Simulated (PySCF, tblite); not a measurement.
# CH₆NO₂+, an ion with solvent molecules as drawn: NMR shifts, interaction energy, spin-spin couplings and electronic excitations, part 2 of 3

tblite 0.8.0 and PySCF 2.14.0. Atoms count from 0, parts from 1. Earlier steps stand in the parts before.

### 5 Counterpoise and decomposition: wB97M-D3(BJ)/def2-TZVPD

Job settings and geometry (Å):

```
{"job": {"kind": "inter", "xc": "wB97M-D3(BJ)", "basis": "def2-TZVPD", "pairs": false}, "charge": 1, "multiplicity": 1, "parts": [{"atoms": "0-3", "charge": 1, "multiplicity": 1}, {"atoms": "4-9", "charge": 0, "multiplicity": 1}]}
O      0.762556     0.160499    -0.178718
H      1.013490    -0.479965    -0.854605
H     -0.626130     0.365458     0.218742
H      1.407564     0.877053    -0.203415
N     -3.035615     0.110162     2.208935
C     -1.842042     0.033239     1.696841
O     -1.604189     0.477764     0.537219
H     -3.799720     0.528030     1.683761
H     -3.230294    -0.243235     3.138627
H     -1.047153    -0.426895     2.300382
```

Method: wB97M-D3(BJ)/def2-TZVPD interaction energy, counterpoise and uncorrected, gas phase.

The log of the run:

```text
part 1, own basis, geometry of the cluster
coarse grid: 12600 points
cycle   1  E = -76.6368749577  dE =  1.917e-01  |g| = 3.325e-01  |ddm| = 9.932e-01
cycle   2  E = -76.6495387848  dE = -1.266e-02  |g| = 2.855e-01  |ddm| = 2.707e-01
cycle   3  E = -76.6620190799  dE = -1.248e-02  |g| = 4.785e-02  |ddm| = 1.105e-01
cycle   4  E = -76.6624939398  dE = -4.749e-04  |g| = 6.589e-03  |ddm| = 2.677e-02
cycle   5  E = -76.6625059297  dE = -1.199e-05  |g| = 1.293e-03  |ddm| = 4.283e-03
cycle   6  E = -76.6625070946  dE = -1.165e-06  |g| = 3.207e-04  |ddm| = 1.824e-03
final grid: 27328 points
cycle   7  E = -76.6624992567  dE = -1.162e-07  |g| = 1.551e-04  |ddm| = 5.677e-04
cycle   8  E = -76.6624992863  dE = -2.965e-08  |g| = 9.732e-05  |ddm| = 2.439e-04
cycle   9  E = -76.6624992943  dE = -7.951e-09  |g| = 7.033e-05  |ddm| = 1.272e-04
cycle  10  E = -76.6624992977  dE = -3.457e-09  |g| = 3.702e-06  |ddm| = 1.318e-04
cycle  11  E = -76.6624992977  dE = -7.518e-12  |g| = 1.252e-06  |ddm| = 4.927e-06
converged SCF energy = -76.6624992977

part 2, own basis, geometry of the cluster
coarse grid: 22896 points
cycle   1  E = -169.8320632632  dE =  5.188e-01  |g| = 8.813e-01  |ddm| = 1.737e+00
cycle   2  E = -169.5986137550  dE =  2.334e-01  |g| = 1.473e+00  |ddm| = 1.573e+00
cycle   3  E = -169.9976782282  dE = -3.991e-01  |g| = 6.874e-02  |ddm| = 1.117e+00
cycle   4  E = -169.9984434301  dE = -7.652e-04  |g| = 4.609e-02  |ddm| = 7.630e-02
cycle   5  E = -169.9988672953  dE = -4.239e-04  |g| = 8.238e-03  |ddm| = 3.406e-02
cycle   6  E = -169.9989006187  dE = -3.332e-05  |g| = 2.642e-03  |ddm| = 1.887e-02
cycle   7  E = -169.9989063174  dE = -5.699e-06  |g| = 7.014e-04  |ddm| = 9.450e-03
final grid: 49528 points
cycle   8  E = -169.9989129814  dE = -3.140e-07  |g| = 4.257e-04  |ddm| = 3.026e-03
cycle   9  E = -169.9989130254  dE = -4.407e-08  |g| = 5.651e-04  |ddm| = 7.707e-04
cycle  10  E = -169.9989130819  dE = -5.647e-08  |g| = 9.414e-05  |ddm| = 2.897e-04
cycle  11  E = -169.9989130918  dE = -9.868e-09  |g| = 5.985e-05  |ddm| = 2.674e-04
cycle  12  E = -169.9989130935  dE = -1.696e-09  |g| = 3.157e-06  |ddm| = 1.393e-04
cycle  13  E = -169.9989130935  dE = -3.354e-12  |g| = 9.890e-07  |ddm| = 1.026e-05
converged SCF energy = -169.9989130935

part 1, own basis, relaxed alone
coarse grid: 12600 points
cycle   1  E = -76.7253408633  dE =  3.533e-01  |g| = 2.944e-01  |ddm| = 1.018e+00
cycle   2  E = -76.7440972958  dE = -1.876e-02  |g| = 1.151e-01  |ddm| = 2.025e-01
cycle   3  E = -76.7457218332  dE = -1.625e-03  |g| = 5.333e-02  |ddm| = 5.507e-02
cycle   4  E = -76.7461481885  dE = -4.264e-04  |g| = 8.055e-03  |ddm| = 2.338e-02
cycle   5  E = -76.7461590023  dE = -1.081e-05  |g| = 7.973e-04  |ddm| = 3.120e-03
cycle   6  E = -76.7461591782  dE = -1.759e-07  |g| = 6.009e-05  |ddm| = 8.221e-04
final grid: 27328 points
cycle   7  E = -76.7461525978  dE = -3.557e-09  |g| = 4.489e-05  |ddm| = 3.330e-04
cycle   8  E = -76.7461525979  dE = -1.577e-10  |g| = 4.125e-05  |ddm| = 5.652e-05
cycle   9  E = -76.7461525982  dE = -2.465e-10  |g| = 2.577e-06  |ddm| = 1.478e-05
converged SCF energy = -76.7461525982

part 2, own basis, relaxed alone
coarse grid: 22896 points
cycle   1  E = -169.8596833754  dE =  5.082e-01  |g| = 8.373e-01  |ddm| = 1.742e+00
cycle   2  E = -169.7077281425  dE =  1.520e-01  |g| = 1.298e+00  |ddm| = 1.263e+00
cycle   3  E = -170.0046427563  dE = -2.969e-01  |g| = 6.798e-02  |ddm| = 8.026e-01
cycle   4  E = -170.0053690415  dE = -7.263e-04  |g| = 4.345e-02  |ddm| = 6.239e-02
cycle   5  E = -170.0057567032  dE = -3.877e-04  |g| = 7.247e-03  |ddm| = 2.935e-02
cycle   6  E = -170.0057841550  dE = -2.745e-05  |g| = 2.250e-03  |ddm| = 1.436e-02
cycle   7  E = -170.0057883914  dE = -4.236e-06  |g| = 5.979e-04  |ddm| = 6.976e-03
final grid: 49528 points
cycle   8  E = -170.0057777674  dE = -2.046e-07  |g| = 3.744e-04  |ddm| = 2.726e-03
cycle   9  E = -170.0057777950  dE = -2.759e-08  |g| = 4.693e-04  |ddm| = 6.566e-04
cycle  10  E = -170.0057778336  dE = -3.860e-08  |g| = 7.473e-05  |ddm| = 2.364e-04
cycle  11  E = -170.0057778388  dE = -5.217e-09  |g| = 5.043e-05  |ddm| = 1.744e-04
cycle  12  E = -170.0057778401  dE = -1.263e-09  |g| = 2.298e-06  |ddm| = 1.181e-04
cycle  13  E = -170.0057778401  dE = -2.558e-12  |g| = 5.309e-07  |ddm| = 8.756e-06
converged SCF energy = -170.0057778401

cluster
final grid: 76848 points
cycle   1  E = -246.8247058066  dE = -1.886e-01  |g| = 2.620e-01  |ddm| = 1.146e+00
cycle   2  E = -246.8311843151  dE = -6.479e-03  |g| = 2.585e-01  |ddm| = 3.581e-01
cycle   3  E = -246.8427815270  dE = -1.160e-02  |g| = 4.943e-02  |ddm| = 1.297e-01
cycle   4  E = -246.8433636329  dE = -5.821e-04  |g| = 1.212e-02  |ddm| = 5.284e-02
cycle   5  E = -246.8434251249  dE = -6.149e-05  |g| = 4.891e-03  |ddm| = 2.423e-02
cycle   6  E = -246.8434304540  dE = -5.329e-06  |g| = 1.486e-03  |ddm| = 4.757e-03
cycle   7  E = -246.8434311574  dE = -7.034e-07  |g| = 5.523e-04  |ddm| = 1.856e-03
cycle   8  E = -246.8434312709  dE = -1.135e-07  |g| = 1.238e-04  |ddm| = 7.214e-04
cycle   9  E = -246.8434312793  dE = -8.380e-09  |g| = 3.085e-05  |ddm| = 2.397e-04
cycle  10  E = -246.8434312798  dE = -4.565e-10  |g| = 1.019e-05  |ddm| = 5.675e-05
converged SCF energy = -246.8434312798

part 1 in the basis of the cluster
final grid: 76848 points
cycle   1  E = -76.6627924581  dE = -2.962e-04  |g| = 3.022e-03  |ddm| = 6.042e-01
cycle   2  E = -76.6627953905  dE = -2.932e-06  |g| = 4.081e-04  |ddm| = 7.779e-02
cycle   3  E = -76.6627954488  dE = -5.828e-08  |g| = 2.321e-04  |ddm| = 1.150e-02
cycle   4  E = -76.6627954573  dE = -8.438e-09  |g| = 4.195e-05  |ddm| = 3.475e-04
cycle   5  E = -76.6627954576  dE = -3.750e-10  |g| = 3.153e-06  |ddm| = 2.828e-04
converged SCF energy = -76.6627954576

part 2 in the basis of the cluster
final grid: 76848 points
cycle   1  E = -169.9989885062  dE = -7.439e-05  |g| = 1.556e-03  |ddm| = 4.044e-01
cycle   2  E = -169.9989898081  dE = -1.302e-06  |g| = 2.482e-04  |ddm| = 5.370e-02
cycle   3  E = -169.9989898586  dE = -5.054e-08  |g| = 6.372e-05  |ddm| = 9.202e-03
cycle   4  E = -169.9989898595  dE = -9.090e-10  |g| = 5.409e-05  |ddm| = 3.202e-04
cycle   5  E = -169.9989898601  dE = -6.174e-10  |g| = 8.236e-06  |ddm| = 1.460e-04
converged SCF energy = -169.9989898601

Interaction energy (kcal/mol)
  counterpoise     -114.934
  uncorrected      -115.169
  dispersion part    -0.949
  deformation        56.643
  binding           -58.291

Decomposition of the uncorrected value (kcal/mol)
  electrostatic     -54.649
  Pauli              70.527
  orbital          -130.098
  dispersion         -0.949

Charge of each part in the cluster: 0.740 0.260
```

Run time: 59 s. Hardware: 1 thread of Arm Neoverse V1, shared host; peak memory 0.65 GiB.

Contacts at this geometry (a selection, picked against the atoms' radii; other short pairs can be missing):

```
  atoms  distance (Å)  kind (by distance and angle)  angle (°)
H2···O6          1.03              bonding distance          –
```

The decomposition goes in steps from the parts' own densities: electrostatics between them unchanged, then the rise on making their orbitals orthogonal (called Pauli here; it holds the exchange-correlation between the parts too, so it can be small or negative at long range), then orbital relaxation, then the dispersion term. Charges of the parts share the cluster's density out in proportion to the parts' own densities.

The SCF energies in the log hold no dispersion term; the tabulated energies do.

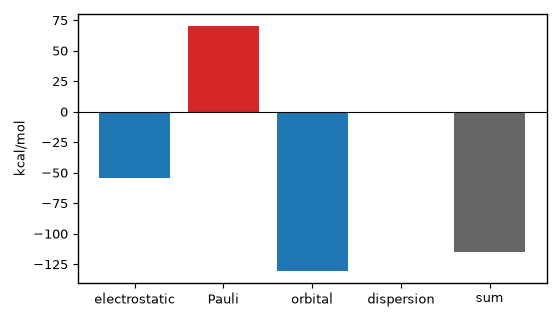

The terms of the uncorrected interaction energy.

The parts:

```
part  SMILES  deformation (kcal/mol)  HOMO alone (eV)  charge in the cluster (e)
   1  [OH3+]                   52.35           -23.29                      0.740
   2    NC=O                    4.30           -10.19                      0.260
```

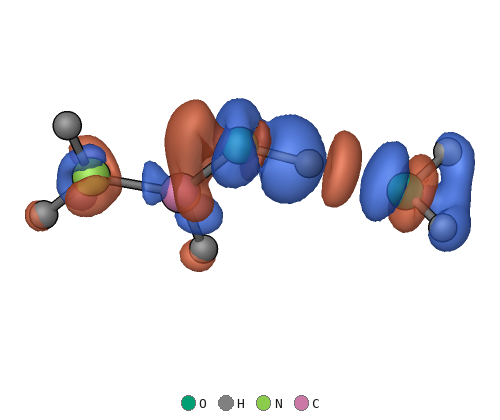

Density of the cluster less that of its parts, at ±0.05 e/Å³ (gain blue, loss red).

At this geometry H2 has moved to O6 of another part (1.03 Å), so this energy is mostly that of cutting a chemical bond between strained fragments, not an intermolecular interaction.

### 6 Interaction energy: PBE0-D3(BJ)/def2-TZVPD

Job settings and geometry (Å):

```
{"job": {"kind": "inter", "xc": "PBE0", "basis": "def2-TZVPD", "disp": "d3bj"}, "charge": 1, "multiplicity": 1, "parts": [{"atoms": "0-3", "charge": 1, "multiplicity": 1}, {"atoms": "4-9", "charge": 0, "multiplicity": 1}]}
O      0.762556     0.160499    -0.178718
H      1.013490    -0.479965    -0.854605
H     -0.626130     0.365458     0.218742
H      1.407564     0.877053    -0.203415
N     -3.035615     0.110162     2.208935
C     -1.842042     0.033239     1.696841
O     -1.604189     0.477764     0.537219
H     -3.799720     0.528030     1.683761
H     -3.230294    -0.243235     3.138627
H     -1.047153    -0.426895     2.300382
```

Level: PBE0-D3(BJ)/def2-TZVPD interaction energy, counterpoise and uncorrected, gas phase.

The log of the run:

```text
part 1, own basis, geometry of the cluster
coarse grid: 2952 points
cycle   1  E = -76.5356713367  dE =  2.716e-01  |g| = 4.261e-01  |ddm| = 9.949e-01
cycle   2  E = -76.4989491644  dE =  3.672e-02  |g| = 6.392e-01  |ddm| = 4.376e-01
cycle   3  E = -76.5719124819  dE = -7.296e-02  |g| = 3.960e-02  |ddm| = 2.594e-01
cycle   4  E = -76.5722137788  dE = -3.013e-04  |g| = 5.731e-03  |ddm| = 2.003e-02
cycle   5  E = -76.5722187732  dE = -4.994e-06  |g| = 7.180e-04  |ddm| = 2.140e-03
final grid: 27328 points
cycle   6  E = -76.5700328334  dE = -1.785e-05  |g| = 2.057e-03  |ddm| = 7.915e-03
cycle   7  E = -76.5700321171  dE =  7.164e-07  |g| = 2.862e-03  |ddm| = 1.814e-03
cycle   8  E = -76.5700335054  dE = -1.388e-06  |g| = 2.211e-04  |ddm| = 1.144e-03
cycle   9  E = -76.5700335137  dE = -8.223e-09  |g| = 1.973e-05  |ddm| = 8.239e-05
cycle  10  E = -76.5700335138  dE = -1.315e-10  |g| = 5.106e-06  |ddm| = 1.839e-05
converged SCF energy = -76.5700335138

part 2, own basis, geometry of the cluster
coarse grid: 5096 points
cycle   1  E = -169.6282468503  dE =  4.756e-01  |g| = 8.474e-01  |ddm| = 1.756e+00
cycle   2  E = -168.5219750016  dE =  1.106e+00  |g| = 2.353e+00  |ddm| = 7.047e+00
cycle   3  E = -169.7719918410  dE = -1.250e+00  |g| = 1.705e-01  |ddm| = 6.879e+00
cycle   4  E = -169.7744359983  dE = -2.444e-03  |g| = 1.438e-01  |ddm| = 1.689e-01
cycle   5  E = -169.7783845381  dE = -3.949e-03  |g| = 1.579e-02  |ddm| = 7.092e-02
cycle   6  E = -169.7784367162  dE = -5.218e-05  |g| = 5.049e-03  |ddm| = 1.257e-02
cycle   7  E = -169.7784422226  dE = -5.506e-06  |g| = 1.333e-03  |ddm| = 5.466e-03
final grid: 49528 points
cycle   8  E = -169.7718887751  dE = -7.713e-06  |g| = 1.202e-02  |ddm| = 4.562e-02
cycle   9  E = -169.7717931637  dE =  9.561e-05  |g| = 2.549e-02  |ddm| = 1.726e-02
cycle  10  E = -169.7719147194  dE = -1.216e-04  |g| = 1.760e-03  |ddm| = 1.241e-02
cycle  11  E = -169.7719153350  dE = -6.156e-07  |g| = 2.200e-04  |ddm| = 9.925e-04
cycle  12  E = -169.7719153439  dE = -8.916e-09  |g| = 1.115e-04  |ddm| = 1.842e-04
cycle  13  E = -169.7719153464  dE = -2.450e-09  |g| = 1.993e-05  |ddm| = 6.158e-05
cycle  14  E = -169.7719153465  dE = -8.811e-11  |g| = 2.799e-06  |ddm| = 1.744e-05
converged SCF energy = -169.7719153465

part 1, own basis, relaxed alone
coarse grid: 2952 points
cycle   1  E = -76.6400466972  dE =  3.689e-01  |g| = 3.360e-01  |ddm| = 1.016e+00
cycle   2  E = -76.6420321178  dE = -1.985e-03  |g| = 3.294e-01  |ddm| = 2.490e-01
cycle   3  E = -76.6586138701  dE = -1.658e-02  |g| = 5.372e-02  |ddm| = 1.345e-01
cycle   4  E = -76.6590667772  dE = -4.529e-04  |g| = 5.066e-03  |ddm| = 2.173e-02
cycle   5  E = -76.6590705110  dE = -3.734e-06  |g| = 2.376e-04  |ddm| = 1.797e-03
final grid: 27328 points
cycle   6  E = -76.6553023880  dE = -2.409e-05  |g| = 1.004e-03  |ddm| = 9.023e-03
cycle   7  E = -76.6553025008  dE = -1.127e-07  |g| = 2.752e-04  |ddm| = 5.982e-04
cycle   8  E = -76.6553025077  dE = -6.883e-09  |g| = 1.693e-04  |ddm| = 1.481e-04
cycle   9  E = -76.6553025118  dE = -4.090e-09  |g| = 4.890e-05  |ddm| = 7.609e-05
cycle  10  E = -76.6553025121  dE = -3.753e-10  |g| = 2.731e-06  |ddm| = 1.829e-05
converged SCF energy = -76.6553025121

part 2, own basis, relaxed alone
coarse grid: 5096 points
cycle   1  E = -169.6531670273  dE =  4.676e-01  |g| = 8.083e-01  |ddm| = 1.763e+00
cycle   2  E = -169.0223666297  dE =  6.308e-01  |g| = 1.917e+00  |ddm| = 2.924e+00
cycle   3  E = -169.7792428842  dE = -7.569e-01  |g| = 1.591e-01  |ddm| = 2.674e+00
cycle   4  E = -169.7823208497  dE = -3.078e-03  |g| = 1.087e-01  |ddm| = 1.357e-01
cycle   5  E = -169.7845929504  dE = -2.272e-03  |g| = 1.159e-02  |ddm| = 5.488e-02
cycle   6  E = -169.7846193879  dE = -2.644e-05  |g| = 4.480e-03  |ddm| = 8.443e-03
cycle   7  E = -169.7846239363  dE = -4.548e-06  |g| = 1.040e-03  |ddm| = 3.922e-03
final grid: 49528 points
cycle   8  E = -169.7786658492  dE = -9.006e-06  |g| = 1.147e-02  |ddm| = 5.571e-02
cycle   9  E = -169.7785887536  dE =  7.710e-05  |g| = 2.333e-02  |ddm| = 1.543e-02
cycle  10  E = -169.7786894364  dE = -1.007e-04  |g| = 1.405e-03  |ddm| = 1.117e-02
cycle  11  E = -169.7786898311  dE = -3.947e-07  |g| = 1.916e-04  |ddm| = 7.972e-04
cycle  12  E = -169.7786898376  dE = -6.563e-09  |g| = 1.016e-04  |ddm| = 1.653e-04
cycle  13  E = -169.7786898397  dE = -2.051e-09  |g| = 2.026e-05  |ddm| = 5.778e-05
cycle  14  E = -169.7786898398  dE = -8.927e-11  |g| = 3.058e-06  |ddm| = 1.675e-05
converged SCF energy = -169.7786898398

cluster
final grid: 76848 points
cycle   1  E = -246.4969638731  dE = -1.775e-01  |g| = 3.633e-01  |ddm| = 1.279e+00
cycle   2  E = -246.4489551924  dE =  4.801e-02  |g| = 6.329e-01  |ddm| = 5.902e-01
cycle   3  E = -246.5269989190  dE = -7.804e-02  |g| = 7.375e-02  |ddm| = 3.224e-01
cycle   4  E = -246.5278466385  dE = -8.477e-04  |g| = 1.860e-02  |ddm| = 4.507e-02
cycle   5  E = -246.5278931557  dE = -4.652e-05  |g| = 1.032e-02  |ddm| = 1.297e-02
cycle   6  E = -246.5279111718  dE = -1.802e-05  |g| = 1.822e-03  |ddm| = 6.039e-03
cycle   7  E = -246.5279118596  dE = -6.878e-07  |g| = 3.918e-04  |ddm| = 1.258e-03
cycle   8  E = -246.5279118931  dE = -3.346e-08  |g| = 6.867e-05  |ddm| = 2.882e-04
cycle   9  E = -246.5279118939  dE = -7.979e-10  |g| = 3.524e-05  |ddm| = 6.380e-05
cycle  10  E = -246.5279118941  dE = -2.125e-10  |g| = 6.538e-06  |ddm| = 1.853e-05
converged SCF energy = -246.5279118941

part 1 in the basis of the cluster
final grid: 76848 points
cycle   1  E = -76.5703734087  dE = -3.434e-04  |g| = 1.580e-03  |ddm| = 6.598e-01
cycle   2  E = -76.5703739661  dE = -5.574e-07  |g| = 3.714e-04  |ddm| = 3.242e-02
cycle   3  E = -76.5703739466  dE =  1.952e-08  |g| = 5.248e-04  |ddm| = 1.813e-03
cycle   4  E = -76.5703739947  dE = -4.818e-08  |g| = 3.324e-05  |ddm| = 2.395e-04
cycle   5  E = -76.5703739950  dE = -2.491e-10  |g| = 2.388e-06  |ddm| = 3.453e-05
converged SCF energy = -76.5703739950

part 2 in the basis of the cluster
final grid: 76848 points
cycle   1  E = -169.7719956738  dE = -7.780e-05  |g| = 5.988e-04  |ddm| = 3.517e-01
cycle   2  E = -169.7719958000  dE = -1.262e-07  |g| = 5.905e-05  |ddm| = 1.323e-02
cycle   3  E = -169.7719958004  dE = -4.129e-10  |g| = 5.708e-05  |ddm| = 6.570e-04
cycle   4  E = -169.7719958010  dE = -5.624e-10  |g| = 1.250e-05  |ddm| = 3.507e-05
converged SCF energy = -169.7719958010

Interaction energy (kcal/mol)
  counterpoise     -117.065
  uncorrected      -117.330
  dispersion part    -0.636
  deformation        57.689
  binding           -59.376

Decomposition of the uncorrected value (kcal/mol)
  electrostatic     -54.692
  Pauli              68.770
  orbital          -130.772
  dispersion         -0.636

Charge of each part in the cluster: 0.737 0.263
```

Wall time 23 s (1 thread of Arm Neoverse V1, shared host); peak memory 0.65 GiB.

Counterpoise interaction energy: -117.1 kcal/mol.

At this geometry H2 has moved to O6 of another part (1.03 Å), so this energy is mostly that of cutting a chemical bond between strained fragments, not an intermolecular interaction.

(Continued in part 3 of 3.)
